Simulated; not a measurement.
# Bond angles in 62SiO₂–21B₂O₃–8Na₂O–8MgO (mol %) glass

A 62SiO₂–21B₂O₃–8Na₂O–8MgO (mol %) glass at 2.52 g/cm³. 80 atoms were held at 3000 K as a melt, then quenched to 300 K at 50 K/ps, with Guillot and Sator's pair potential (2007) with the boron terms of Wang and co-workers (2018), and the energy was minimised.

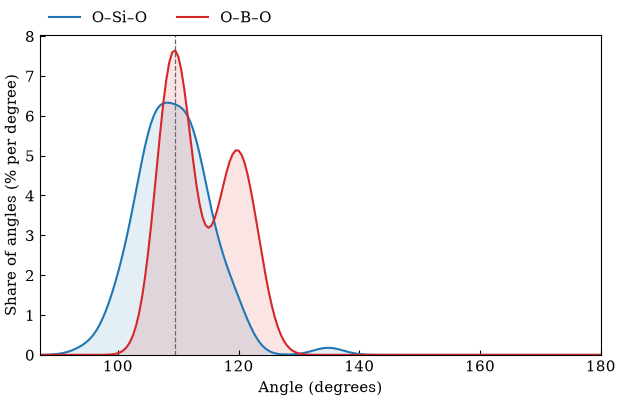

The O–Si–O angles average 109.4° with a standard deviation of 5.9°; every Si atom has four neighbours, and a regular tetrahedron has 109.5° (dashed). The O–B–O angles average 113.9° with a standard deviation of 5.5°; 6 of the 10 B atoms have three neighbours and 4 four, counted to 1.9 Å. The curves are smoothed by 2.5°.

Unless a measurement is named, the values are calculated.

Run time: 10 s on 4 threads of Arm Neoverse V2, shared host (SCF, PBE, Na4Mg2Si15B10O49, 80 atoms, k-mesh 1×1×1, cutoff 420 eV).
